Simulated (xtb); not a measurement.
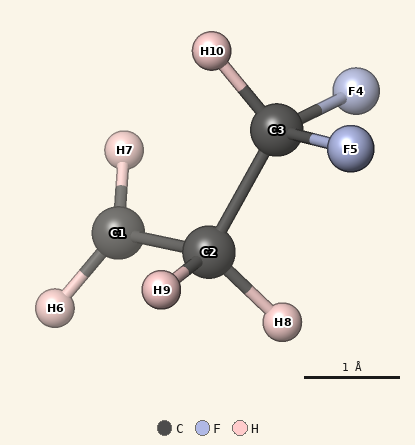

Fig. 1: The structure (ball-and-stick view, seen at a tilt; atoms are numbered from 1 in the order of the input).

## Frequency calculation, with input and output: C₃H₅F₂ (part 1 of 2)

System: C₃H₅F₂, multiplicity 2.
Method: GFN2-xTB (xtb 6.7.1 later snapshot).

The geometry was optimised with GFN2-xTB.

Input (coord)
```
$coord
     -2.430338974359      1.163258710536     -0.093012319854  c
     -0.028629350788      0.375450786441      1.073307747004  c
      1.725036492865     -0.909676361872     -0.808103582674  c
      0.783971780062     -3.173719437264     -1.545928250773  f
      3.998490404357     -1.404803503786      0.271119007100  f
     -3.716014143248      2.322548996210      0.955691193007  h
     -3.022749217168      0.380307382581     -1.863421136971  h
     -0.354626004547     -0.962664282407      2.635978971240  h
      0.974172714506      1.990807575032      1.895962220837  h
      2.070705195581      0.218527929052     -2.521612746178  h
$end
```

File .CHRG
```
0
```

File .UHF
```
1
```

File detailed.inp
```
$symmetry
   desy=0.1
$end
```

Command:
```bash
xtb coord --hess -I detailed.inp --gfn2 --parallel 1 > run.log 2> xtb.err
```

Log
```
* xtb version 6.7.1
   ID    Z sym.   atoms
    1    6 c      1-3
    2    9 f      4, 5
    3    1 h      6-10

           -------------------------------------------------
          |                Calculation Setup                |
           -------------------------------------------------

          program call               : xtb coord --hess -I detailed.inp --gfn2 --parallel 1
          coordinate file            : coord
          omp threads                :                     1

           -------------------------------------------------
          |                 G F N 2 - x T B                 |
           -------------------------------------------------

      * Hamiltonian:
        H0-scaling (s, p, d)           1.850000    2.230000    2.230000
        zeta-weighting                 0.500000
      * Dispersion:
        s8                             2.700000
        a1                             0.520000
        a2                             5.000000
        s9                             5.000000
      * Repulsion:
        kExp                           1.500000    1.000000
        rExp                           1.000000
      * Coulomb:
        alpha                          2.000000
        third order                    shell-resolved
        anisotropic                    true
        a3                             3.000000
        a5                             4.000000
        cn-shift                       1.200000
        cn-exp                         4.000000
        max-rad                        5.000000

          ...................................................
          :                      SETUP                      :
          :.................................................:
          :  # basis functions                  25          :
          :  # atomic orbitals                  25          :
          :  # shells                           15          :
          :  # electrons                        31          :
          :  max. iterations                   250          :
          :  Hamiltonian                  GFN2-xTB          :
          :  restarted?                      false          :
          :  GBSA solvation                  false          :
          :  PC potential                    false          :
          :  electronic temp.          300.0000000     K    :
          :  accuracy                    1.0000000          :
          :  -> integral cutoff          0.2500000E+02      :
          :  -> integral neglect         0.1000000E-07      :
          :  -> SCF convergence          0.1000000E-05 Eh   :
          :  -> wf. convergence          0.1000000E-03 e    :
          :  Broyden damping             0.4000000          :
          :  net charge                          0          :
          :  unpaired electrons                  1          :
          ...................................................

 iter      E             dE          RMSdq      gap      omega  full diag
   1    -18.4433183 -0.184433E+02  0.415E+00   10.79       0.0  T
   2    -18.4874339 -0.441156E-01  0.227E+00    9.89       1.0  T
   3    -18.4888840 -0.145013E-02  0.111E+00   10.00       1.0  T
   4    -18.4894163 -0.532360E-03  0.131E-01    9.71       1.0  T
   5    -18.4894333 -0.170044E-04  0.626E-02    9.71       1.0  T
   6    -18.4894352 -0.189747E-05  0.198E-02    9.73       1.6  T
   7    -18.4894355 -0.300659E-06  0.519E-03    9.73       6.1  T
   8    -18.4894356 -0.227520E-07  0.734E-04    9.73      43.1  T
   9    -18.4894356 -0.989381E-09  0.272E-04    9.73     116.3  T

   *** convergence criteria satisfied after 9 iterations ***

         #    Occupation            Energy/Eh            Energy/eV
      -------------------------------------------------------------
         1        2.0000           -0.8444075             -22.9775
       ...           ...                  ...                  ...
        10        2.0000           -0.5144018             -13.9976
        11        2.0000           -0.5097176             -13.8701
        12        2.0000           -0.5051739             -13.7465
        13        2.0000           -0.4915640             -13.3761
        14        2.0000           -0.4827147             -13.1353
        15        2.0000           -0.4593655             -12.5000
        16        1.0000           -0.3347651              -9.1094 (HOMO)
        17                          0.0228619               0.6221 (LUMO)
        18                          0.0563593               1.5336
        19                          0.0739465               2.0122
        20                          0.1083642               2.9487
        21                          0.1339976               3.6463
       ...                                ...                  ...
        25                          0.3263985               8.8818
      -------------------------------------------------------------
                  HL-Gap            0.3576270 Eh            9.7315 eV
             Fermi-level           -0.2765085 Eh           -7.5242 eV

 SCC (total)                   0 d,  0 h,  0 min,  0.003 sec
 SCC setup                      ...        0 min,  0.000 sec (  1.902%)
 Dispersion                     ...        0 min,  0.000 sec (  1.098%)
 classical contributions        ...        0 min,  0.000 sec (  0.207%)
 integral evaluation            ...        0 min,  0.000 sec ( 13.747%)
 iterations                     ...        0 min,  0.001 sec ( 52.957%)
 molecular gradient             ...        0 min,  0.001 sec ( 26.897%)
 printout                       ...        0 min,  0.000 sec (  2.915%)

         :::::::::::::::::::::::::::::::::::::::::::::::::::::
         ::                     SUMMARY                     ::
         :::::::::::::::::::::::::::::::::::::::::::::::::::::
         :: total energy             -18.351672211257 Eh    ::
         :: gradient norm              0.000125299766 Eh/a0 ::
         :: HOMO-LUMO gap              9.731525995674 eV    ::
         ::.................................................::
         :: SCC energy               -18.489434126524 Eh    ::
         :: -> isotropic ES            0.029203270957 Eh    ::
         :: -> anisotropic ES          0.000508232128 Eh    ::
         :: -> anisotropic XC         -0.004985229759 Eh    ::
         :: -> dispersion             -0.004077768718 Eh    ::
         :: repulsion energy           0.137761915267 Eh    ::
         :: add. restraining           0.000000000000 Eh    ::
         :: total charge              -0.000000000000 e     ::
         :::::::::::::::::::::::::::::::::::::::::::::::::::::

           -------------------------------------------------
          |                Numerical Hessian                |
           -------------------------------------------------
step length          :   0.00500
SCC accuracy         :   0.30000
Hessian scale factor :   1.00000
frozen atoms in %    :   0.00000    0
RMS gradient         :   0.00012
estimated CPU  time      0.00 min

writing file <hessian>, containing the non-mass-weighted Hessian matrix in atomic units (Eₕ/Bohr²).

 projected vibrational frequencies (cm⁻¹)
eigval :       -0.00    -0.00    -0.00     0.00     0.00     0.00
eigval :       63.74    98.63   233.57   412.63   424.27   464.53
eigval :      530.72   802.40   939.94   987.89  1050.63  1111.09
eigval :     1135.47  1150.66  1253.63  1277.69  1322.08  1388.82
eigval :     1421.54  2839.13  2891.47  2927.28  3149.71  3196.74
           -------------------------------------------------
          |                Property Printout                |
           -------------------------------------------------

    * Orbital Energies and Occupations

         #    Occupation            Energy/Eh            Energy/eV
      -------------------------------------------------------------
         1        2.0000           -0.8444057             -22.9774
       ...           ...                  ...                  ...
         4        2.0000           -0.6298032             -17.1378
         5        2.0000           -0.6020741             -16.3833
         6        2.0000           -0.5886352             -16.0176
         7        2.0000           -0.5812903             -15.8177
         8        2.0000           -0.5599289             -15.2364
         9        2.0000           -0.5198034             -14.1446
        10        2.0000           -0.5144011             -13.9976
        11        2.0000           -0.5097171             -13.8701
        12        2.0000           -0.5051734             -13.7465
        13        2.0000           -0.4915632             -13.3761
        14        2.0000           -0.4827140             -13.1353
        15        2.0000           -0.4593642             -12.4999
        16        1.0000           -0.3347644              -9.1094 (HOMO)
        17                          0.0228658               0.6222 (LUMO)
        18                          0.0563625               1.5337
        19                          0.0739499               2.0123
        20                          0.1083653               2.9488
        21                          0.1340007               3.6463
        22                          0.1741202               4.7381
        23                          0.2075492               5.6477
        24                          0.2598969               7.0722
        25                          0.3263993               8.8818
      -------------------------------------------------------------
                  HL-Gap            0.3576302 Eh            9.7316 eV
             Fermi-level           -0.2765068 Eh           -7.5241 eV

     #   Z          covCN         q      C6AA      α(0)
     1   6          2.836    -0.117    30.959     9.118
     2   6          3.803    -0.064    21.734     6.637
     3   6          3.470     0.304    17.702     6.312
     4   9          0.787    -0.226    11.504     4.006
     5   9          0.787    -0.231    11.565     4.017
     6   1          0.926     0.054     2.271     2.357
     7   1          0.926     0.054     2.275     2.358
     8   1          0.923     0.091     1.872     2.140
     9   1          0.924     0.076     2.019     2.222
    10   1          0.923     0.060     2.194     2.316

 Mol. C6AA /au·bohr⁶  :        802.197963
 Mol. C8AA /au·bohr⁸  :      16969.631639
 Mol. α(0) /au        :         41.484612

Wiberg/Mayer (AO) data.
largest (>0.10) Wiberg bond orders for each atom

 ---------------------------------------------------------------------------
     #   Z sym  total        # sym  WBO       # sym  WBO       # sym  WBO
```

Time and hardware: the xtb run behind this (10 atoms in its input) took 0.14 s of wall time on one thread of Arm Neoverse V2. The host was shared with other jobs, which can slow a run.
